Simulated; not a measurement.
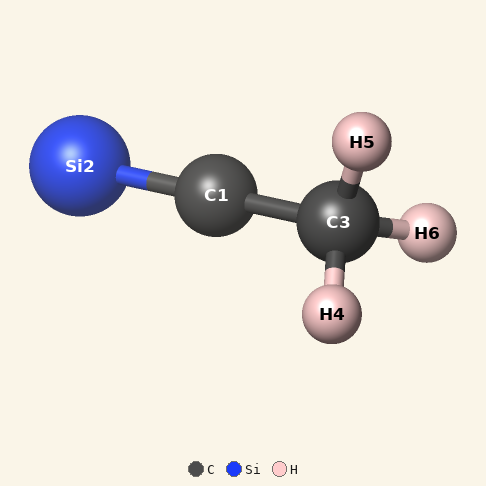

Atoms carry their numbers in the input. The species has charge −1 and is a spin singlet. Computed geometry: PBE0-D4/def2-TZVPD optimisation. No frequency run is at hand to confirm it as a minimum.

What are the angles Si2–C1–C3, C1–C3–H4, H4–C3–H5?

```
    angle  degrees
Si2–C1–C3    180.0
 C1–C3–H4    112.8
 H4–C3–H5    106.0
```

The PBE0-D4/def2-TZVPD run behind this (6 atoms in its input) needed 12 s of wall time on 2 threads of Arm Neoverse V2. The host was shared with other jobs. The program was a development build.
